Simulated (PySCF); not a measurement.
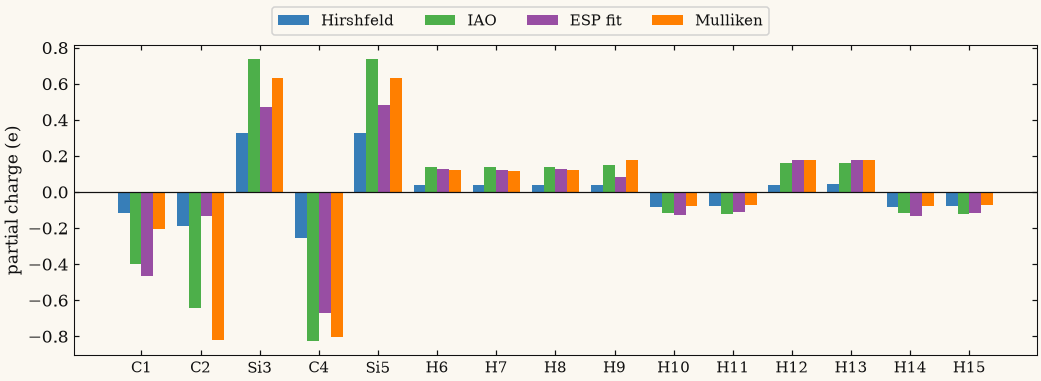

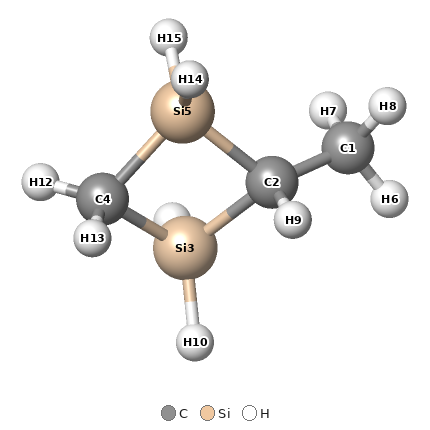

Atomic charges of C₃H₁₀Si₂, SMILES CC1[SiH2]C[SiH2]1 by 4 schemes, PBE0/pcSseg-1 (IEF-PCM cyclohexane), PySCF 2.14.0, at a PBE0-D3(BJ)/def2-SVP geometry (no frequency check).

Question: Which scheme gives the smallest charges overall?

Answer: Hirshfeld: mean absolute charge Hirshfeld 0.12, ESP fit 0.23, Mulliken 0.29, IAO 0.31 e.

Question: On which atom do the schemes disagree most?

Answer: On C2: Hirshfeld −0.19, IAO −0.64, ESP fit −0.13, Mulliken −0.82 e.

Note: one conformer of a flexible molecule.

Time and hardware: the PBE0/pcSseg-1 NMR shielding run behind this (15 atoms in its input) took 39 s on one thread (processor not recorded).
